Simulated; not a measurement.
**Ligand exchange: Si(CH3)(NH2)3 + C3H10Si → Si(CH3)(NH2)2(SiH3) + C3H9N**

Species: Si(CH3)(NH2)3, singlet; C3H10Si `CC(C)[SiH3]`, singlet; Si(CH3)(NH2)2(SiH3), singlet; C3H9N `CC(C)N`, singlet. The partners trade NH2 for SiH3: Si–NH2 and C–SiH3 bonds give way to Si–SiH3 and C–NH2.

Shapes, held fixed at every level: PBE0-D4/def2-TZVP. Flexible molecules stand in one conformer, not always the lowest. Programs: an electronic-structure code. Electronic energies: no zero-point or thermal term.

```json
{"level": "PBE-D4/def2-TZVPP", "kind": "GGA", "ΔE (kJ/mol)": "+105.8", "less CCSD(T)/CBS estimate": "-20.7"}
{"level": "r2SCAN-D4/def2-TZVPP", "kind": "meta-GGA", "ΔE (kJ/mol)": "+121.2", "less CCSD(T)/CBS estimate": "-5.3"}
{"level": "B3LYP-D4/def2-TZVPP", "kind": "global hybrid", "ΔE (kJ/mol)": "+121.8", "less CCSD(T)/CBS estimate": "-4.7"}
{"level": "wB97M-V/def2-TZVPP", "kind": "range-separated hybrid", "ΔE (kJ/mol)": "+130.9", "less CCSD(T)/CBS estimate": "+4.4"}
{"level": "wB97X-V/def2-TZVPP", "kind": "range-separated hybrid", "ΔE (kJ/mol)": "+120.6", "less CCSD(T)/CBS estimate": "-5.9"}
{"level": "B2PLYP/def2-TZVPP", "kind": "double hybrid", "ΔE (kJ/mol)": "+126.2", "less CCSD(T)/CBS estimate": "-0.3"}
{"level": "CCSD/def2-TZVPP", "kind": "coupled cluster or CI", "ΔE (kJ/mol)": "+126.5", "less CCSD(T)/CBS estimate": "0.0"}
{"level": "CCSD(T)/CBS estimate", "kind": "coupled cluster or CI", "ΔE (kJ/mol)": "+126.5", "less CCSD(T)/CBS estimate": "0.0"}
```

The highest level, CCSD(T)/CBS estimate, gives ΔE = +126.5 kJ/mol; the levels span +105.8 to +130.9. The column of differences is taken from that level and isn't an error. No measured value is set beside it here. The CBS estimate extrapolates MP2 from def2-TZVPP and def2-QZVPP and adds CCSD(T) − MP2 in the triple-zeta set, cores frozen.

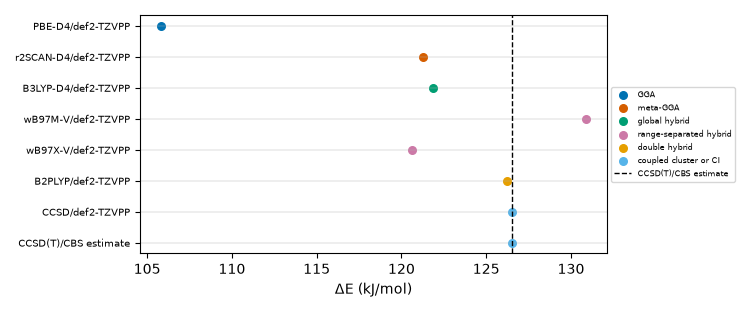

The values of the table, level by level.

Time and hardware: 31 of the runs behind this (inputs of 13 to 15 atoms) took 2.1 s to 2.9 min of wall time each (median 4.6 s), on 2 to 4 threads of various AMD EPYC, Arm Neoverse and Intel Xeon processors, plus one NVIDIA H100 GPU for 7 of the runs. Among them: PBE-D4/def2-TZVPP single point (4 runs, 13 to 15 atoms), 2.1 to 2.9 s each on 2 to 4 threads, plus one NVIDIA H100 GPU for one of the runs; PBE0-D4/def2-TZVP vibrational analysis (3 runs, 13 to 14 atoms), 1.7 to 2.9 min each on 4 threads. This isn't a like-for-like benchmark. The hosts and some GPUs were shared with other jobs. The program was a development build.
